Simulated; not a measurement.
**Ge2WN4 (MoSi2N4-type monolayer): band gap by G0W0 on PBE**

Wanted: the fundamental gap of Ge2WN4 (MoSi2N4-type monolayer) with a many-body correction, and what it costs.

Calculated with an electronic-structure code; PBE, then G0W0 on it, plane waves, PAW.

## (1) The starting structure

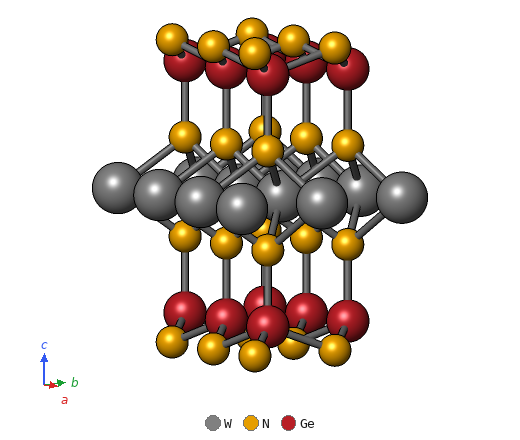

The cell as given, from the side, with the c axis up (tungsten grey, nitrogen orange, germanium red). 3×2×1 cells are drawn. Bonds to atoms that aren't drawn are left out. Some periodic images of atoms are drawn too.

The cell holds 7 atoms: 1 W, 4 N and 2 Ge. Its edges and angles: a = 3.023 Å, b = 3.023 Å, c = 38.000 Å, α = 90.0°, β = 90.0°, γ = 120.0°. Vacuum lies along c.

The structure was relaxed with PBE. The runs that relaxed it are not among those shown. Spin-orbit coupling is left out unless a step names it. The Coulomb interaction is cut off across the vacuum.

## (2) Bands along the symmetry lines

The cheap functional maps the bands first; the places of the edges decide which points the dearer methods must see.

This step: DFT, PBE, plane waves, PAW; PAW set soft_1.

Input file input.yaml:

```yaml
crystal:
  lattice:
    - [3.0225679901, 0.0, 0.0]
    - [-1.511283995, 2.6176206641, 0.0]
    - [0.0, 0.0, 38.0]
  atoms:
    - { symbol: W, position: [0.0, 0.0, 0.5] }
    - { symbol: "N", position: [0.3333333333, 0.6666666667, 0.5320268673] }
    - { symbol: "N", position: [0.3333333333, 0.6666666667, 0.4679731327] }
    - { symbol: Ge, position: [0.3333333333, 0.6666666667, 0.5814330809] }
    - { symbol: Ge, position: [0.3333333333, 0.6666666667, 0.4185669191] }
    - { symbol: "N", position: [0.6666666667, 0.3333333333, 0.5976206751] }
    - { symbol: "N", position: [0.6666666667, 0.3333333333, 0.4023793249] }
  periodic: [true, true, false]
kpoints:
  mp_grid: { grid: [9, 9, 1] }
  band_path:
    path:
      - [0, 0, 0]
      - [0.5, 0, 0]
      - [0.3333333333333, 0.3333333333333, 0]
      - [0, 0, 0]
    npoints: 10
hamiltonian:
  xc: pbe
  pseudopotentials: { kind: paw, paw: { folder: soft_1 } }
scf:
  occupations: { method: fermi_dirac, width: 0.02 }
  n_extra_bands: 6
output:
  eigenvalues: true
  write_density: true
  write_potential: true
  elf: true
  volumetric_format: npy
```

Run with:

```
dft run input.yaml --threads 4 --pin off --max-ram 17510MiB --backend cpu --events-out ev --progress --plain --runs-dir out
```

Numbers of over 12 decimals in the logs are rounded to 6 here.

Output:

```text
scf.n_extra_bands = 6 over 31 filled bands (N_el = 62.0): the run solves 37 bands
Engine: dft, aarch64-unknown-linux-gnu
Pseudopotentials: kind: paw
Pseudopotential: W, paw, valence charge 14, recommended cutoff 420 eV (normal), soft_1/W.paw
Pseudopotential: N, paw, valence charge 5, recommended cutoff 420 eV (normal), soft_1/N.paw
Pseudopotential: Ge, paw, valence charge 14, recommended cutoff 420 eV (normal), soft_1/Ge.paw
Functional definition: PBE
  parameter kappa = 0.804
  parameter beta = 0.066725
  exchange = pbe_x(kappa = kappa, mu = beta*pi^2/3)
  correlation = pbe_c(beta = beta)
Crystal: 7 atoms, lattice volume = 300.654 Å³
Basis set: ecut = 420 eV, 5767 PW (Γ)
Bands: 37, of which v1, the nominal top of the filled ones, is band 31 counted from 1 (30 counted from 0)
Symmetry: 12 space group operations
Space group: P-6m2 (ITA 187), of the structure as read, at distance tolerance 6.7e-5 Å
k-points: 12 of 81 (time reversal used)
Non-local potential: W, projectors of the file, l = 0: 3, l = 1: 2, l = 2: 2, l = 3: 1
Non-local potential: N, projectors of the file, l = 0: 2, l = 1: 2, l = 2: 1
Non-local potential: Ge, projectors of the file, l = 0: 2, l = 1: 2, l = 2: 3, l = 3: 1
PAW form: soft (Blöchl's): semilocal exchange-correlation on the pseudo side does not see the compensation charge
PAW one-centre angular grid: W, 590 points (default); XC on 64 Gauss nodes
PAW one-centre angular grid: N, 110 points (default); XC on 64 Gauss nodes
PAW one-centre angular grid: Ge, 590 points (default); XC on 64 Gauss nodes
Initial density: superposition of atomic densities (neutral atoms: chi_scale 0, normalization atom)
Initial wavefunctions: pseudopotential atomic-orbital guess
Functional: x = pbe(κ = 0.804, μ = 0.219515), c = pbe(β = 0.066725)
SCF iter   1: F=—  HF=-20520.327316 eV  |F-HF|=—  |Δ(HF+E_count)|=         —  Δρ=8.75e-2  dr2=2.60e1  ethr=3.10e-3  ⟨swp⟩=13.2  Hψ=3034  notcnv=0
preconditioner: auto → Resta (q_TF=auto, 2.097 Å⁻¹)  ε∞=1.8  [insulator: Δε(μ)=1.401 eV  Ē_g=17.723 eV  σ=0.020 eV  W_gap=1.00  n_scr=24 (ndim 8)  ℏωp=15.7 eV  f_vac=0.715  D(μ)=0.00/eV (n_scr^D=0)  ε∞_Penn≈1.8  vacuum switching on, ρ_ref=2.3e-2 e/Å³]
SCF iter   2: F=—  HF=-20514.704256 eV  |F-HF|=—  |Δ(HF+E_count)|=    5.62e0  Δρ=4.56e-2  dr2=7.64e0  ethr=3.10e-3  ⟨swp⟩=5.2  Hψ=1547  notcnv=0  defer=20
SCF iter   3: F=—  HF=-20513.474380 eV  |F-HF|=—  |Δ(HF+E_count)|=    1.23e0  Δρ=1.64e-2  dr2=8.83e-1  ethr=3.10e-3  ⟨swp⟩=4.8  Hψ=1087  notcnv=0  defer=14
SCF iter   4: F=—  HF=-20513.379512 eV  |F-HF|=—  |Δ(HF+E_count)|=   9.49e-2  Δρ=8.69e-3  dr2=1.22e-1  ethr=1.42e-3  ⟨swp⟩=4.1  Hψ=861  notcnv=0  defer=16
SCF iter   5: F=—  HF=-20513.392289 eV  |F-HF|=—  |Δ(HF+E_count)|=   1.28e-2  Δρ=3.82e-3  dr2=5.53e-2  ethr=1.97e-4  ⟨swp⟩=4.8  Hψ=1064  notcnv=0  defer=16
SCF iter   6: F=—  HF=-20513.382960 eV  |F-HF|=—  |Δ(HF+E_count)|=   9.33e-3  Δρ=6.79e-4  dr2=1.98e-3  ethr=8.93e-5  ⟨swp⟩=3.8  Hψ=857  notcnv=0  defer=16
SCF iter   7: F=—  HF=-20513.382995 eV  |F-HF|=—  |Δ(HF+E_count)|=   3.50e-5  Δρ=2.86e-4  dr2=1.93e-4  ethr=3.20e-6  ⟨swp⟩=3.6  Hψ=1131  notcnv=0  defer=16
SCF iter   8: F=—  HF=-20513.383049 eV  |F-HF|=—  |Δ(HF+E_count)|=   5.39e-5  Δρ=8.65e-5  dr2=2.12e-5  ethr=3.12e-7  ⟨swp⟩=3.6  Hψ=1060  notcnv=0  defer=16
SCF iter   9: F=—  HF=-20513.383196 eV  |F-HF|=—  |Δ(HF+E_count)|=   1.47e-4  Δρ=2.38e-5  dr2=1.43e-6  ethr=3.43e-8  ⟨swp⟩=3.2  Hψ=972  notcnv=0  defer=16
SCF iter  10: F=-20513.383197 eV  HF=-20513.383197 eV  |F-HF|=7.00e-8  |Δ(HF+E_count)|=   5.61e-7  Δρ=6.44e-6  dr2=5.74e-8  ethr=1.61e-10  ⟨swp⟩=16.4  Hψ=2851  notcnv=0
SCF 1 converged in 10 iterations: F = -20513.383197 eV  dr2 = 5.74e-8
  greatest PAW one-centre occupation: 0.999 electrons in one spin orbital (limit 2), on the W atom at site 0 (counted from 0), in its partial waves of l = 0
NSCF: frozen V_eff on 31 k-points
WARN: The output density's exchange-correlation potential varies sharply where the density is thin. Do not read a vacuum level from v_tot or v_xc, or from such a field of the output density. On a cell that repeats whose density bears no net charge and no dipole along the vacuum's axis use v_es (v_loc + v_h of the components); under efield.dipole_correction with no amplitude use v_es + v_field, which holds any externa [...]
SCF converged after 10 iterations
Free energy (F): -20513.383197 eV
Harris-Foulkes:  -20513.383197 eV  (|F-HF|=7.00e-8)
Internal energy: -20513.383197 eV  (E = F + TS)
E sigma→0 (E₀):  -20513.383197 eV
Fermi energy:    -4.688146 eV
--- Per-component energies (eV) ---
  E_band       = -1481.922808
  E_kinetic    = 1119.064710
  E_local      = -289221.544165  (includes V_loc(G=0)·N_el)
  E_nonlocal   = 560.778888
  E_hartree    = 143781.590464
  E_xc         = -645.754562
  E_vxc        = -659.508696  (∫ρ·V_xc dr)
  E_paw        = -13126.964909  (= ΣΔE_a)
  E_vpaw       = -843.898549  (= ΣTr[D̂ρ^β])
  E_aug_tail   = 0.003567  (compensation charges beyond the density's cutoff)
  E_ewald      = 137019.442809
  E_smearing   = -0.000000  (= −TS)
  E_closure    = -0.000000  (closes the sum)
  Σ components = -20513.383197   (vs F -20513.383197, Δ=0.00e0)
--- Band table (eV; the first three rows and the last of 12) ---
  k-point 0: bands = [... 27 lower, -8.1559, -8.1559, -7.4632, -5.3545, -3.5086, -3.4714, -2.3756, -2.3756, ... 2 higher]
  k-point 1: bands = [... 27 lower, -8.4631, -8.3535, -7.3248, -5.3694, -3.5035, -3.0414, -2.4052, -2.0417, ... 2 higher]
  k-point 2: bands = [... 27 lower, -8.8237, -8.7904, -7.4805, -6.1324, -3.0821, -2.5689, -2.4359, -1.5864, ... 2 higher]
  k-point 11: bands = [... 27 lower, -8.5317, -8.0670, -7.9045, -5.8864, -4.0349, -1.7353, -0.8860, -0.3013, ... 2 higher]
```

Elapsed: 12 s, on 4 threads of Arm Neoverse V1, shared host; peak memory 0.69 GiB; 46 s of CPU time.

The column dr2 measures how far the density is from self-consistency, as an energy; F and HF (Harris–Foulkes) agree once it is small.

This step gave:

| Property | Result |
| --- | --- |
| filled bands | 31 |
| gap | 1.261 eV |
| valence top at | k = (0.033, 0.033, 0.000) |
| conduction bottom at | K |
| least direct gap | 1.764 eV |
| cell height | 38 Å |
| thickness between outer atoms | 7.419 Å |
| ionisation potential (top face) | 5.296 eV |
| electron affinity (top face) | 4.035 eV |

The gap is indirect, with the least direct gap 0.50 eV higher.

The electronic bands at the labelled points (eV, zero at the top of the highest nominally filled band):

```csv
point,band 28,band 29,band 30,band 31,band 32,band 33,band 34,band 35
Γ,-2.86,-2.86,-2.17,-0.06,1.79,1.82,2.92,2.92
M,-3.09,-2.60,-2.23,-1.20,2.23,2.68,3.10,3.24
K,-3.24,-2.77,-2.61,-0.59,1.26,3.56,4.41,5.00
Γ,-2.86,-2.86,-2.17,-0.06,1.79,1.82,2.92,2.92
```

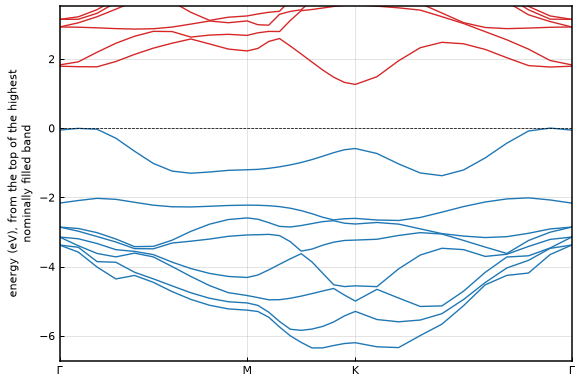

Electronic bands along the path; lines of filled and empty bands in two colours.

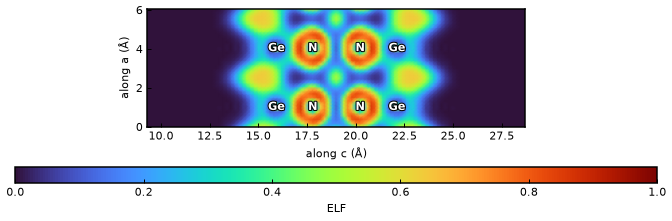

ELF in the ca plane at fractional y = 0.667, with atoms of N and Ge within 0.2 Å of it. It is the smooth field of the valence electrons, not physical close to the nuclei. The far vacuum is left out of the map.

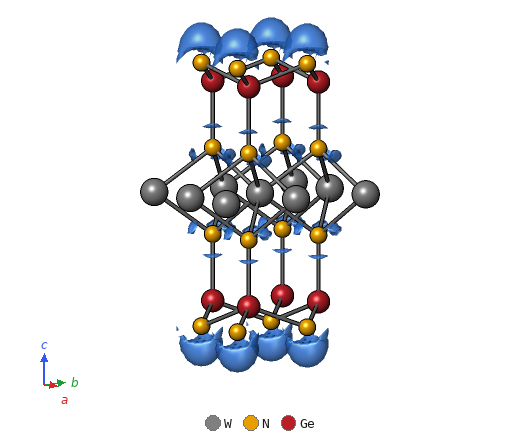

Surface of ELF = 0.83. 2×2×1 cells are drawn. Bonds to atoms that aren't drawn are left out.

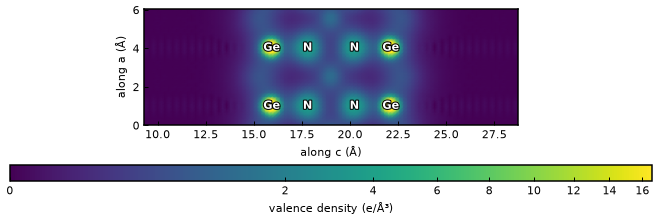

Valence density in the ca plane at fractional y = 0.667, with atoms of N and Ge within 0.2 Å of it. It is the smooth field of the valence electrons, not physical close to the nuclei. The colour scale is stretched toward low values. The far vacuum is left out of the map.

## (3) One-shot GW

G0W0 replaces the xc potential by the self-energy, built once from these orbitals. Only a window of levels is corrected, while the sums run over the empty bands that the input names. This step takes PAW set soft_1 files.

This step: G0W0 on PBE, plane waves, PAW; PAW set soft_1.

input.yaml, the sections that differ from step 2:

```yaml
kpoints:
  mp_grid: { grid: [6, 6, 1] }
scf:
  occupations: { method: fixed }
  convergence: { dr2_threshold: 1.0e-10 }
gw:
  n_empty_bands: 357
  ecut_chi: 65.0
  qp_bands: [v2, c2]
  qp_kpoints: band_edges
  screening: { model: contour_deformation }
# crystal, hamiltonian: as in step 2
# output: removed
```

Output:

```text
[...]
Crystal: 7 atoms, lattice volume = 300.654 Å³
Basis set: ecut = 420 eV, 5767 PW (Γ)
Bands: 38, of which v1, the nominal top of the filled ones, is band 31 counted from 1 (30 counted from 0)
Symmetry: 12 space group operations
[...]
k-points: 7 of 36 (time reversal used)
[...]
SCF iter   1: F=—  HF=-20520.328582 eV  |F-HF|=—  |Δ(HF+E_count)|=         —  Δρ=8.76e-2  dr2=2.61e1  ethr=3.10e-3  ⟨swp⟩=6.7  Hψ=1375  notcnv=0  defer=32
[...]
SCF iter  13: F=-20513.381529 eV  HF=-20513.381529 eV  |F-HF|=2.22e-10  |Δ(HF+E_count)|=  8.11e-10  Δρ=2.07e-7  dr2=8.04e-11  ethr=1.00e-12  ⟨swp⟩=19.1  Hψ=1855  notcnv=0
SCF 1 converged in 13 iterations: F = -20513.381529 eV  dr2 = 8.04e-11
[...]
NSCF: frozen V_eff on 7 k-points
G₀W₀ screening: q 1/7
[... further progress lines ...]
SCF converged after 13 iterations
Free energy (F): -20513.381529 eV
[...]
Internal energy: -20513.381529 eV  (E = F + TS)
E sigma→0 (E₀):  -20513.381529 eV
Fermi energy:    -5.360528 eV
[...]
--- Band table (eV; the first three rows and the last of 7) ---
  k-point 0: bands = [... 27 lower, -8.1606, -8.1606, -7.4658, -5.3605, -3.5094, -3.4754, -2.3819, -2.3819, ... 3 higher]
  k-point 1: bands = [... 27 lower, -8.6529, -8.5758, -7.3833, -5.7171, -3.3071, -2.7779, -2.4354, -1.7816, ... 3 higher]
  k-point 2: bands = [... 27 lower, -8.5815, -8.3684, -7.5794, -6.6035, -2.7670, -2.6070, -2.3310, -1.8529, ... 3 higher]
  k-point 6: bands = [... 27 lower, -8.5390, -8.0675, -7.9055, -5.8928, -4.0456, -1.7398, -0.8938, -0.3039, ... 3 higher]
--- G₀W₀: contour deformation, 7 samples at zero and on the imaginary axis and 2 off it, 36 q-points, 357 empty bands' worth ---
  eigenvalues of the whole cell's RPA ε∞ on this k-mesh (on a slab, of 1 + 4πα/V) = 1.2146, 3.4739, 3.4739; static W/v taken at q = 0 is 0.459599
  bands read: the sum over 388 bands ends inside a degenerate multiplet in 1 slot, whose members it reads at an even weight; the widest, k=0: bands 388 to 389 (counted from 1) at 1/2 each
  gw.qp_kpoints: band_edges: 6 of 7 stored k-points solved, in 1 pass; an edge of the gap read off the rows below is read off those points alone
    valence top: of the k-points left out ik 4 came nearest to being solved in a further pass, in band 31 (counted from 1, as in the quasiparticle table): it holds the edge there only if its correction is more favourable than any solved in that band by at least 1.155 eV; those differ by 0.324 eV
    conduction bottom: of the k-points left out ik 4 came nearest to being solved in a further pass, in band 32 (counted from 1, as in the quasiparticle table): it holds the edge there only if its correction is more favourable than any solved in that band by at least 1.125 eV; those differ by 0.399 eV
    ik  band        ε_KS         Σx   Σc(E_QP)       V_xc       Z   E_QP_lin       E_QP  E_QP is
     0    30     -7.4658   -21.1966     3.2681   -17.6567  0.7689    -7.7511    -7.7376  root
     0    31     -5.3605   -19.0391     0.4208   -18.7823  0.7622    -5.1970    -5.1966  root
     0    32     -3.5094   -12.4993    -3.7341   -17.3091  0.7767    -2.3965    -2.4337  root
     0    33     -3.4754   -13.4642    -3.4775   -17.9012  0.7693    -2.4901    -2.5159  root
     1    30     -7.3833   -21.8043     3.3657   -18.2332  0.7445    -7.5898    -7.5887  root
     1    31     -5.7171   -20.3290     1.2358   -19.0595  0.7524    -5.7508    -5.7508  root
     1    32     -3.3071   -13.0169    -3.7244   -17.7005  0.7678    -2.3199    -2.3479  root
     1    33     -2.7779   -12.6282    -4.2468   -17.8545  0.7656    -1.7651    -1.7984  root
     2    30     -7.5794   -21.7427     3.5848   -17.8687  0.7396    -7.8713    -7.8687  root
     2    31     -6.6035   -19.7427     1.6306   -17.9597  0.7452    -6.7567    -6.7560  root
     2    32     -2.7670   -13.9195    -4.0048   -18.8306  0.7568    -1.8326    -1.8607  root
     2    33     -2.6070   -10.6112    -4.2125   -15.6146  0.7772    -1.7969    -1.8161  root
     3    30     -7.5247   -21.7294     3.7310   -17.6718  0.7375    -7.8545    -7.8513  root
     3    31     -6.5071   -19.6697     1.6587   -17.8509  0.7510    -6.6680    -6.6673  root
     3    32     -3.0697    -9.7763    -4.0945   -14.5477  0.7866    -2.3808    -2.3929  root
     3    33     -2.6198   -10.0276    -4.1616   -14.9927  0.7819    -1.7950    -1.8162  root
     5    30     -7.7157   -21.7911     3.7510   -17.7016  0.7358    -8.0576    -8.0541  root
     5    31     -6.4642   -20.2093     1.4820   -18.6572  0.7480    -6.5343    -6.5342  root
     5    32     -3.0150   -16.5039    -3.7590   -21.0991  0.7462    -2.1555    -2.1789  root
     5    33     -1.8994   -15.4140    -4.6441   -20.9772  0.7406    -0.9382    -0.9802  root
     6    30     -7.9055   -21.3675     3.8005   -17.0943  0.7323    -8.3840    -8.3781  root
     6    31     -5.8928   -20.3680     0.9936   -19.4145  0.7557    -5.8528    -5.8527  root
     6    32     -4.0456   -16.4833    -3.1064   -20.3211  0.7543    -3.3008    -3.3142  root
     6    33     -1.7398   -14.7228    -4.6428   -20.3509  0.7462    -0.7190    -0.7545  root
```

Elapsed: 4.2 min, on 4 threads; peak memory 3.4 GiB; 16 min of CPU time.

Numbers from this step:

```
bands summed                                 : 388
plane waves in the screening matrix          : 295
q-points in the mesh                         : 36
G0W0 gap on the mesh                         : 1.882 eV
k of the valence top                         : 0, 0, 0
k of the conduction bottom                   : 0.3333, 0.3333, 0
starting gap on the mesh                     : 1.315 eV
Z at the valence top                         : 0.7622
Z at the conduction bottom                   : 0.7543
least direct G0W0 gap on the computed points : 2.538 eV
```

The gap on the mesh goes from 1.31 eV to 1.88 eV, a correction of +0.57 eV. Between the two edge states, bare exchange in place of the xc potential would open the gap by 4.09 eV, and correlation takes back 3.53 eV. The start differs from the 1.26 eV found before because this mesh misses an edge.

Limits: finite bands, cutoff and mesh; coarse mesh for a sheet; no spin-orbit coupling. v1 is the top filled band, c1 the lowest empty one. Levels before and after the correction, in eV, zero at the valence-band top of each column:

```csv
,conduction bottom,valence top
Kohn-Sham,1.31,0.00
G0W0,1.88,0.00
```

```csv
,level,occupation,energy (eV)
Kohn-Sham,Γ v2,2,-2.105
Kohn-Sham,Γ v1,2,0.000
Kohn-Sham,Γ c1,0,1.851
Kohn-Sham,Γ c2,0,1.885
Kohn-Sham,(0.333 0.333 0) v2,2,-2.545
Kohn-Sham,(0.333 0.333 0) v1,2,-0.532
Kohn-Sham,(0.333 0.333 0) c1,0,1.315
Kohn-Sham,(0.333 0.333 0) c2,0,3.621
G0W0,Γ v2,2,-2.541
G0W0,Γ v1,2,0.000
G0W0,Γ c1,0,2.763
G0W0,Γ c2,0,2.681
G0W0,(0.333 0.333 0) v2,2,-3.182
G0W0,(0.333 0.333 0) v1,2,-0.656
G0W0,(0.333 0.333 0) c1,0,1.882
G0W0,(0.333 0.333 0) c2,0,4.442
```

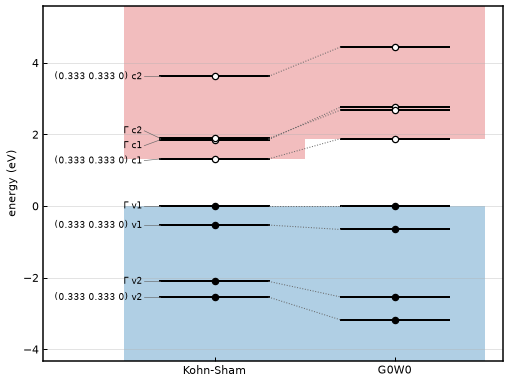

Levels before and after the correction. Shaded: valence and conduction bands. Filled marks are occupied levels, open marks empty ones.

(Part 1 of 2 ends here.)

[Paths, hosts, dates, memory and timing lines, banners, echoed tables and standing remarks are left out of the program output.]

[Logs are printed without paths, hosts, clocks, repeated set-up lines and the standing remarks that a program may print on its own settings, such as how far it seeks lower states.]

[Runs of the session that timed out or met a known fault of the program may be left out.]

[Cells called generated may have been cut or substituted from an entry of the Crystallography Open Database or the Materials Project.]

[Hosts, paths, dates, database ids (printed as entryN), source tags and the programs' standing remarks are cut or masked in the printed files.]
